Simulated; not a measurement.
# 6 OCS in a periodic box: molecular dynamics, part 2 of 3

The plan is to see how the packed molecules move, order and perhaps react. The start is relaxed first. Runs: 260 steps of 1 fs under a Langevin thermostat at 400 K; 390 steps of 1.5 fs under a Langevin thermostat at 400 K. The molecules were packed at random to 1.502 g/cm³.

DFT PBE+D3(BJ), plane waves, PAW, scalar-relativistic, no spin polarisation.

### Step 6. Frames and traces

One step in 14; energies are changes from step 0; msd is the mean square displacement from the start, the centre of mass held:

```
time (fs)  T (K)  potential energy change (meV/atom)  msd O (Å²)  msd S (Å²)  msd C (Å²)
      0.0    378                                 0.0       0.000       0.000       0.000
     14.0    271                                15.0       0.010       0.005       0.006
     28.0    286                                12.2       0.031       0.012       0.012
     42.0    377                                21.9       0.069       0.019       0.027
     56.0    385                                35.8       0.109       0.030       0.053
     70.0    478                                31.5       0.165       0.041       0.061
     84.0    317                                34.0       0.229       0.053       0.071
     98.0    259                                37.1       0.260       0.067       0.080
    112.0    316                                40.8       0.285       0.071       0.108
    126.0    367                                38.4       0.281       0.084       0.132
    140.0    388                                35.9       0.293       0.088       0.118
    154.0    353                                38.6       0.309       0.097       0.104
    168.0    417                                43.3       0.309       0.111       0.128
    182.0    329                                51.5       0.290       0.134       0.151
    196.0    375                                46.8       0.274       0.155       0.140
    210.0    397                                50.9       0.298       0.170       0.122
    224.0    341                                56.9       0.314       0.180       0.125
    238.0    371                                55.8       0.302       0.184       0.133
    252.0    477                                54.8       0.319       0.170       0.154
    260.0    331                                58.8       0.338       0.167       0.150
```

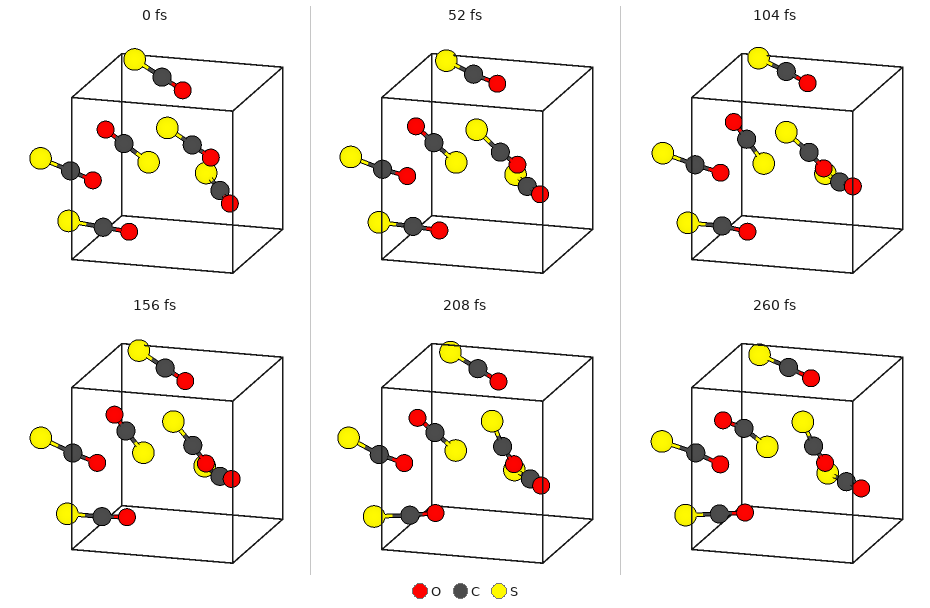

Six frames of the run, seen slightly off an axis. Each atom of the cell is drawn once. Atoms are followed across the cell's faces. Sticks are the contacts of the first frame, kept unless stretched by 40 %.

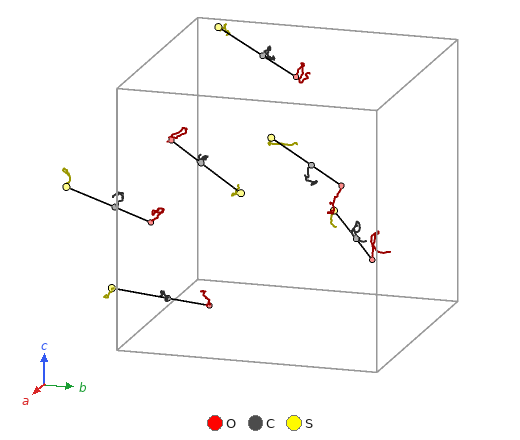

The track of every atom over the whole run, drawn from its starting place (pale balls).

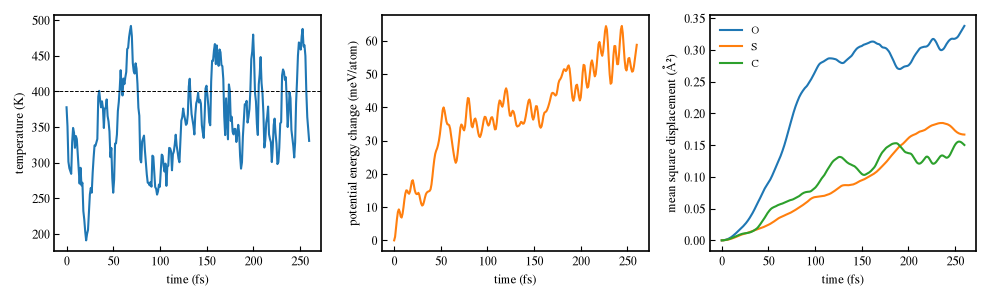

Traces against time; each panel has its own scale. The dashed line is the set temperature.

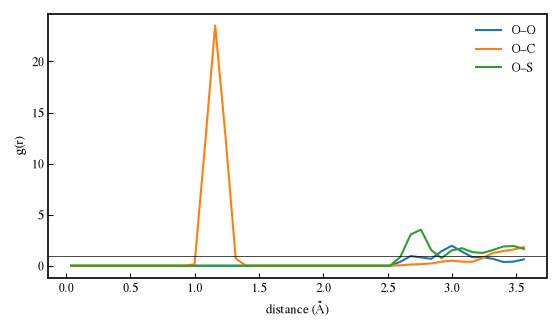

Pair distribution functions over the second half of the run, in bins of 0.08 Å, lightly smoothed, out to 3.7 Å.

First peaks of g(r) (not always the tallest), and, where a minimum follows, the mean number of second-named atoms round a first-named one up to the next minimum:

```
pair  peak (Å)  height  minimum (Å)  neighbours
 O–O      3.00     2.0            -           -
 O–C      1.16    23.5         1.40         1.0
 O–S      2.76     3.5         2.92         1.1
```

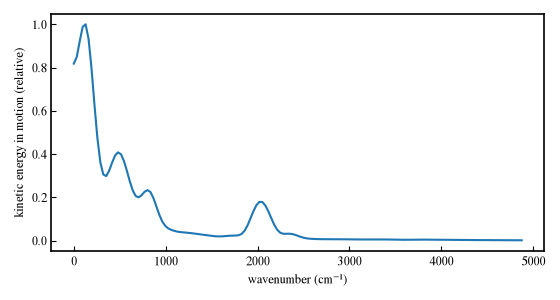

Power spectrum of the mass-weighted velocities; a run of 260 fs resolves no finer than about 260 cm⁻¹.

Maxima of the velocity power spectrum (cm⁻¹, relative height; resolution about 260 cm⁻¹): 130 (100), 480 (41).

### Step 7. Positions and forces

Positions (Å) and forces (eV/Å):

```xyz
18
Lattice="7.358 0.000 0.000 0.000 7.358 0.000 0.000 0.000 7.358" Properties=species:S:1:pos:R:3:forces:R:3 pbc="T T T" time_fs=43.0 T=389 dE=0.4368
O     3.485    1.329    0.292    0.218    0.102    0.130
C     3.637    0.177    0.423   -0.502   -0.591   -0.360
S     3.685   -1.390    0.504    0.215    0.473    0.089
O     7.918    2.999    6.283    0.739    1.139   -0.261
C     7.670    1.903    6.564   -0.891   -0.856   -0.040
S     7.131    0.479    6.893    0.293   -0.325    0.205
O     2.819    4.716    3.388    0.559   -0.102    0.067
C     3.503    4.119    4.130   -0.591   -0.223    0.689
S     4.230    3.279    5.252   -0.097    0.378   -0.578
O     7.529    4.911    1.269    0.822    0.221   -0.416
C     6.707    4.090    1.313    0.038    0.935    0.427
S     5.512    3.143    1.531   -0.715   -0.983   -0.038
O     5.626    0.512    3.212    1.402   -3.052    0.689
C     6.153   -0.510    3.597   -1.734    3.674   -0.664
S     6.841   -1.706    4.288    0.343   -0.691    0.071
O     2.998    0.082    4.756    0.193    0.534   -0.387
C     2.490    0.775    3.955   -0.052   -1.263    0.894
S     1.632    1.516    2.900   -0.240    0.629   -0.515
18
Lattice="7.358 0.000 0.000 0.000 7.358 0.000 0.000 0.000 7.358" Properties=species:S:1:pos:R:3:forces:R:3 pbc="T T T" time_fs=87.0 T=272 dE=0.6596
O     3.605    1.297    0.286   -0.429   -1.178   -0.285
C     3.570    0.115    0.293    0.560    0.887    0.565
S     3.654   -1.441    0.451   -0.229    0.259   -0.284
O     7.973    3.087    6.396   -1.162   -2.597    0.222
C     7.539    1.982    6.605    1.384    2.812   -0.226
S     7.043    0.563    6.995   -0.063   -0.302   -0.127
O     2.743    4.554    3.173   -0.422   -0.088    0.376
C     3.240    3.941    4.037    0.849    0.389   -0.265
S     4.135    3.200    5.088   -0.400    0.131    0.214
O     7.474    4.916    1.614   -1.578   -1.349   -0.568
C     6.564    4.143    1.557    3.183    2.556    0.252
S     5.436    3.118    1.566   -1.358   -1.089   -0.083
O     5.534    0.615    3.392   -0.714    1.857   -0.816
C     6.043   -0.349    3.752    0.291   -1.576    0.742
S     6.613   -1.689    4.290    0.387   -0.280    0.492
O     2.938    0.370    4.940    1.231   -1.415    1.709
C     2.384    0.766    4.023   -1.263    1.053   -1.534
S     1.612    1.429    2.842   -0.268   -0.071   -0.385
18
Lattice="7.358 0.000 0.000 0.000 7.358 0.000 0.000 0.000 7.358" Properties=species:S:1:pos:R:3:forces:R:3 pbc="T T T" time_fs=130.0 T=368 dE=0.6487
O     3.447    1.299    0.366    0.743   -2.042   -0.414
C     3.596    0.115    0.304   -1.123    1.292    0.715
S     3.538   -1.458    0.389    0.425    0.796   -0.267
O     7.932    3.046    6.174    0.700    1.045   -0.407
C     7.652    1.982    6.525   -1.478   -2.007    0.861
S     7.055    0.598    7.045    0.920    0.924   -0.445
O     2.442    4.476    3.065    0.436   -0.064   -0.022
C     3.117    3.946    3.864   -0.500    0.489    0.266
S     3.892    3.279    5.040    0.395    0.259    0.060
O     7.429    5.044    1.652    0.634    0.615    0.040
C     6.610    4.225    1.644   -0.682   -0.591   -0.655
S     5.505    3.125    1.478    0.015    0.138    0.311
O     5.637    0.574    3.475   -0.753    1.458   -0.788
C     6.026   -0.419    3.909    0.652   -1.144    0.707
S     6.617   -1.711    4.541    0.032   -0.380    0.262
O     2.992    0.500    5.001   -0.744    0.061   -1.097
C     2.379    0.898    4.071    0.728   -0.916    1.102
S     1.593    1.357    2.815   -0.400    0.066   -0.228
18
Lattice="7.358 0.000 0.000 0.000 7.358 0.000 0.000 0.000 7.358" Properties=species:S:1:pos:R:3:forces:R:3 pbc="T T T" time_fs=173.0 T=333 dE=0.7838
O     3.282    1.131    0.407    0.088    1.539    0.402
C     3.336   -0.022    0.463   -0.007   -2.294   -1.155
S     3.364   -1.589    0.234    0.113    1.004    0.499
O     7.870    2.940    5.839   -0.312    0.616    0.122
C     7.394    1.979    6.300    0.681   -0.652   -0.227
S     6.970    0.568    6.812   -0.178    0.125    0.382
O     2.445    4.407    2.804   -0.606    0.865   -0.831
C     3.011    4.174    3.780    1.285   -1.442    1.744
S     3.798    3.583    5.027   -0.447    0.696   -0.598
O     7.556    4.962    1.434   -0.329   -0.556    0.134
C     6.736    4.122    1.467   -0.036    0.868   -0.521
S     5.548    3.107    1.382    0.077   -0.085    0.312
O     5.679    0.446    3.345   -0.090    0.341    0.237
C     6.071   -0.470    3.955   -0.446    0.575   -1.193
S     6.586   -1.761    4.607    0.523   -1.130    0.656
O     3.130    0.470    4.885   -0.283   -0.335    0.175
C     2.400    0.859    4.061    0.144    0.294   -0.747
S     1.571    1.423    2.849   -0.178   -0.430    0.609
18
Lattice="7.358 0.000 0.000 0.000 7.358 0.000 0.000 0.000 7.358" Properties=species:S:1:pos:R:3:forces:R:3 pbc="T T T" time_fs=217.0 T=340 dE=0.9457
O     2.986    0.958    0.467   -0.164   -1.292   -0.916
C     3.040   -0.207    0.231    0.472    2.265    1.127
S     3.262   -1.732    0.152   -0.158   -0.501   -0.127
O     7.691    3.097    5.905   -0.071   -0.085    0.081
C     7.320    2.054    6.272   -0.377   -2.228    0.764
S     6.870    0.593    6.806    0.735    2.136   -0.733
O     2.423    4.365    2.814    0.157   -0.005    0.501
C     3.015    4.127    3.798    0.053    0.273   -0.269
S     3.848    3.885    5.096   -0.172   -0.571   -0.319
O     7.540    5.003    1.211   -0.434    0.086   -0.022
C     6.649    4.249    1.238   -0.858   -1.400    0.015
S     5.521    3.101    1.259    0.965    1.545    0.215
O     5.764    0.455    3.442   -0.244   -0.175   -0.449
C     6.114   -0.583    3.850    0.340    0.065    0.835
S     6.651   -1.848    4.610   -0.033    0.138   -0.751
O     3.040    0.119    4.729    2.011   -1.642    1.812
C     2.455    0.687    3.936   -3.068    2.232   -2.414
S     1.474    1.489    2.968    0.847   -0.841    0.651
18
Lattice="7.358 0.000 0.000 0.000 7.358 0.000 0.000 0.000 7.358" Properties=species:S:1:pos:R:3:forces:R:3 pbc="T T T" time_fs=260.0 T=331 dE=1.0584
O     2.999    0.976    0.484   -0.259   -0.046   -0.248
C     3.019   -0.190    0.328    0.351    2.753    0.456
S     3.180   -1.687    0.193   -0.038   -2.296   -0.223
O     7.655    3.155    6.035   -0.177   -2.062    0.770
C     7.375    2.040    6.355   -0.535    0.183   -0.600
S     6.852    0.552    6.664    1.067    2.045    0.037
O     2.415    4.455    2.875   -0.195   -0.111   -0.462
C     3.066    4.133    3.787   -0.647    0.732   -0.398
S     3.859    3.889    5.078    0.748   -0.928    0.893
O     7.290    5.341    1.115   -1.466   -1.949    0.130
C     6.529    4.421    1.139    1.039    1.670   -0.127
S     5.485    3.247    1.140    0.218    0.309    0.303
O     5.778    0.708    3.405    0.496   -1.636    1.253
C     6.107   -0.311    3.931   -0.749    1.264   -1.667
S     6.507   -1.736    4.436    0.185    0.206   -0.042
O     3.153    0.017    4.633   -2.775    2.211   -0.967
C     2.310    0.713    4.101    2.556   -2.021   -0.073
S     1.406    1.499    3.077    0.180   -0.323    0.965
```

Reading of run 1. Against a set 400 K the second half averages 383 K with a spread of 47 K (in equilibrium 18 atoms would scatter by about 77 K, over a far longer run). Over the second half O atoms stand 0.5 Å (root mean square) from where they began, and the farthest move is 0.9 Å.

### Step 8. Run 2

390 steps of 1.5 fs under a Langevin thermostat at 400 K, starting from the last frame of an earlier run, with new velocities.

File input.yaml:

```yaml
accuracy: low
crystal:
  lattice:
    - [7.358226, 0.0, 0.0]
    - [0.0, 7.358226, 0.0]
    - [0.0, 0.0, 7.358226]
  atoms:
    - { symbol: O, position: [0.40759139, 0.13269786, 0.06574379] }
    - { symbol: C, position: [0.41026978, -0.02577819, 0.04456161] }
    - { symbol: S, position: [0.43223766, -0.22926269, 0.02626148] }
    - { symbol: O, position: [1.04036981, 0.42875961, 0.82012054] }
    - { symbol: C, position: [1.00225997, 0.27726207, 0.86366337] }
    - { symbol: S, position: [0.93119703, 0.07495856, 0.90562189] }
    - { symbol: O, position: [0.32815992, 0.60547336, 0.39072526] }
    - { symbol: C, position: [0.41661186, 0.56167475, 0.5146527] }
    - { symbol: S, position: [0.52442901, 0.52846581, 0.69006369] }
    - { symbol: O, position: [0.99076198, 0.72579627, 0.15159406] }
    - { symbol: C, position: [0.88734541, 0.60076474, 0.15473157] }
    - { symbol: S, position: [0.74543144, 0.44120273, 0.15496167] }
    - { symbol: O, position: [0.7852438, 0.09616725, 0.46267277] }
    - { symbol: C, position: [0.82991432, -0.04231992, 0.53421348] }
    - { symbol: S, position: [0.88427714, -0.23597, 0.6028172] }
    - { symbol: O, position: [0.42846595, 0.00233793, 0.62964167] }
    - { symbol: C, position: [0.31398989, 0.09685823, 0.55735834] }
    - { symbol: S, position: [0.1910624, 0.20371042, 0.41811639] }
basis:
  ecutwfc: 420.0
kpoints:
  mp_grid: { grid: [1, 1, 1] }
hamiltonian:
  xc: pbe
  dispersion: d3bj
scf:
  occupations: { method: fermi_dirac, width: 0.02 }
  lower_state_search: "off"
md:
  timestep: 1.5
  n_steps: 390
  ensemble: nvt_langevin
  temperature: 400.0
  initial_velocities: maxwell_boltzmann
  seed: 208834
  friction: 0.01
```

Launch:

```
$ dft run input.yaml --threads 1 --pin off --max-ram 3072MiB --backend cpu --events-out ev --progress --plain --runs-dir out
```

Standard output (excerpt; [...] marks lines left out):

```text
Warning: md: disabling space-group detection — thermal motion breaks the input geometry's symmetry, so no spatial operation reduces the k-mesh or symmetrises the density; time reversal is kept, so that k and −k are solved as one point where they differ and the mesh holds both, and exact [...]
Warning: RAYON_NUM_THREADS=1 ignored (pool sized by the plan → 1); use --threads N
[...]
Pseudopotentials: kind: paw
Pseudopotential: O, paw, valence charge 6, recommended cutoff 420 eV (normal), O.paw
Pseudopotential: C, paw, valence charge 4, recommended cutoff 420 eV (normal), C.paw
[...]
md step     3: t =     4.50 fs  T =   387.7 K  F+E_penalty+E_count = -10317.63238997 eV  E_kin = 0.902116 eV  (9 SCF iters)
[...]
md step     6: t =     9.00 fs  T =   465.2 K  F+E_penalty+E_count = -10317.85221328 eV  E_kin = 1.082329 eV  (8 SCF iters)
[...]
md step     9: t =    13.50 fs  T =   470.9 K  F+E_penalty+E_count = -10317.91253268 eV  E_kin = 1.095684 eV  (8 SCF iters)
[...]
md step    11: t =    16.50 fs  T =   399.5 K  F+E_penalty+E_count = -10317.84279922 eV  E_kin = 0.929602 eV  (8 SCF iters)
md step    12: t =    18.00 fs  T =   415.9 K  F+E_penalty+E_count = -10317.84201042 eV  E_kin = 0.967562 eV  (8 SCF iters)
```

### Step 9. The log goes on: dynamics from the last frame of the run before

The log, continued (excerpt; [...] marks lines left out):

```text
md step    13: t =    19.50 fs  T =   408.4 K  F+E_penalty+E_count = -10317.85072834 eV  E_kin = 0.950107 eV  (7 SCF iters)
[...]
md step    28: t =    42.00 fs  T =   482.2 K  F+E_penalty+E_count = -10318.02473650 eV  E_kin = 1.121833 eV  (8 SCF iters)
[...]
md step    43: t =    64.50 fs  T =   366.3 K  F+E_penalty+E_count = -10317.94568631 eV  E_kin = 0.852322 eV  (8 SCF iters)
[...]
  atom   3  S     -0.35101509    -0.49301757     0.36823251
  atom   4  O     -0.09110929    -0.80411007     0.36886428
  atom   5  C      0.11293054     1.22714918    -0.50374798
  atom   6  S      0.03213261    -0.50344355    -0.09289909
  atom   7  O      1.25785759    -0.49415260     0.68720952
  atom   8  C     -0.85219028    -0.25052078     0.49060872
[...]
--- MD trajectory: 390 steps, t = 0.0 → 585.0 fs ---
  final state: T = 454.0 K   F+E_penalty+E_count = -10318.24349158 eV   E_kin = 1.056297 eV
```

Run time: 16 min. Hardware: 1 thread of Arm Neoverse V1, shared host; peak memory 0.44 GiB.

### Step 10. Frames and traces

One step in 28; energies are changes from step 0; msd is the mean square displacement from the start, the centre of mass held:

```
time (fs)  T (K)  potential energy change (meV/atom)  msd O (Å²)  msd S (Å²)  msd C (Å²)
      0.0    378                                 0.0       0.000       0.000       0.000
     42.0    482                               -25.8       0.064       0.061       0.040
     84.0    295                               -23.7       0.205       0.191       0.099
    126.0    297                               -16.6       0.310       0.303       0.145
    168.0    482                               -22.5       0.459       0.352       0.220
    210.0    446                               -25.4       0.621       0.326       0.287
    252.0    441                               -24.4       0.913       0.336       0.306
    294.0    446                               -26.7       1.092       0.348       0.362
    336.0    365                               -21.7       1.257       0.344       0.416
    378.0    320                                -1.4       1.507       0.426       0.455
    420.0    514                               -36.0       1.377       0.484       0.443
    462.0    361                               -32.2       1.125       0.578       0.367
    504.0    249                               -27.6       0.896       0.612       0.316
    546.0    401                               -35.2       0.787       0.562       0.373
    585.0    454                               -38.0       0.758       0.597       0.380
```

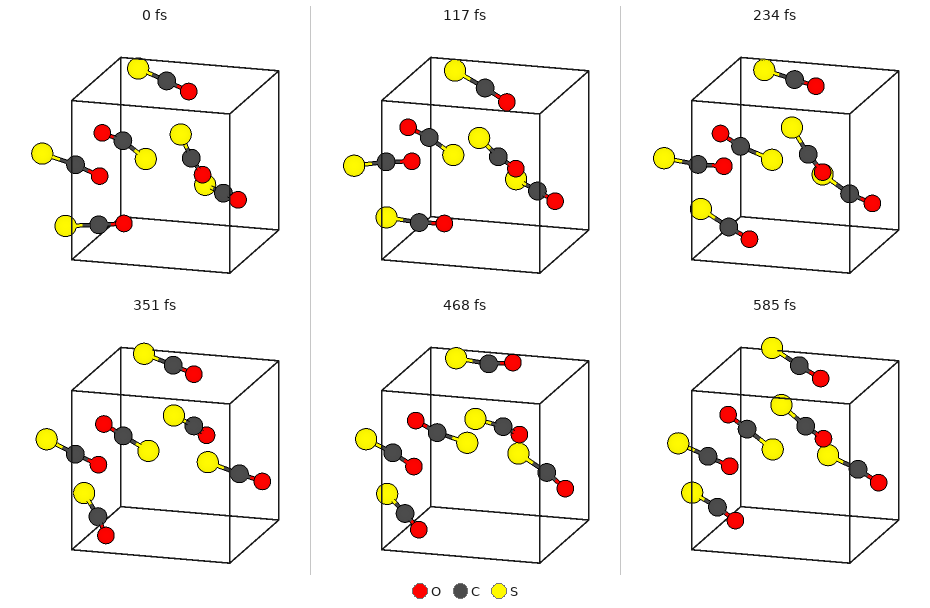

Six frames of the run, seen slightly off an axis. Each atom of the cell is drawn once. Atoms are followed across the cell's faces. Sticks are the contacts of the first frame, kept unless stretched by 40 %.

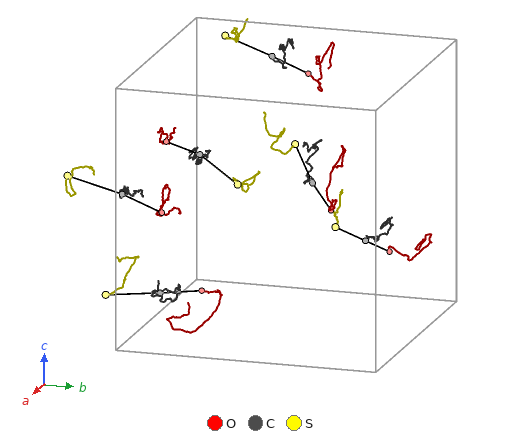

The track of every atom over the whole run, drawn from its starting place (pale balls).

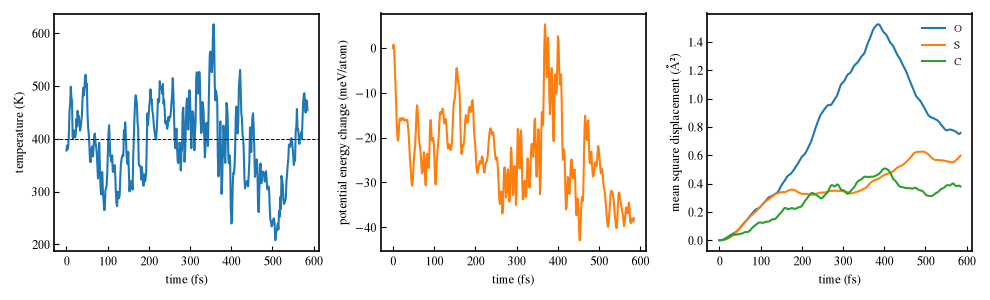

Time series of the run, each on its own scale. The dashed line is the set temperature.

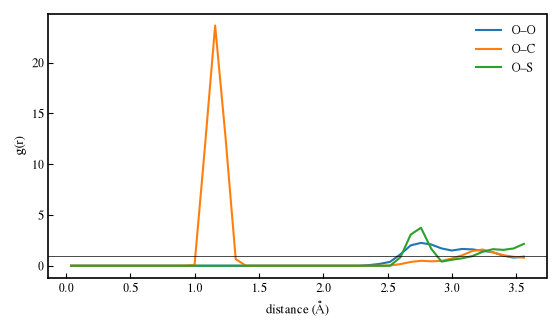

Pair distribution functions over the second half of the run, in bins of 0.08 Å, lightly smoothed, out to 3.7 Å.

First peaks of g(r) (not always the tallest), and, where a minimum follows, the mean number of second-named atoms round a first-named one up to the next minimum:

```
pair  peak (Å)  height  minimum (Å)  neighbours
 O–O      2.76     2.2            -           -
 O–C      1.16    23.6         1.40         1.0
 O–S      2.76     3.7         2.92         1.1
```

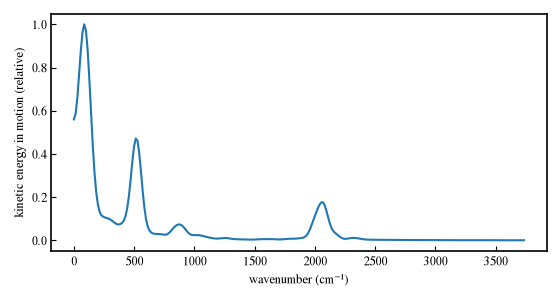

Power spectrum of the mass-weighted velocities; a run of 585 fs resolves no finer than about 110 cm⁻¹.

Maxima of the velocity power spectrum (cm⁻¹, relative height; resolution about 110 cm⁻¹): 90 (100), 510 (47).

(Part 2 of 3 ends here.)
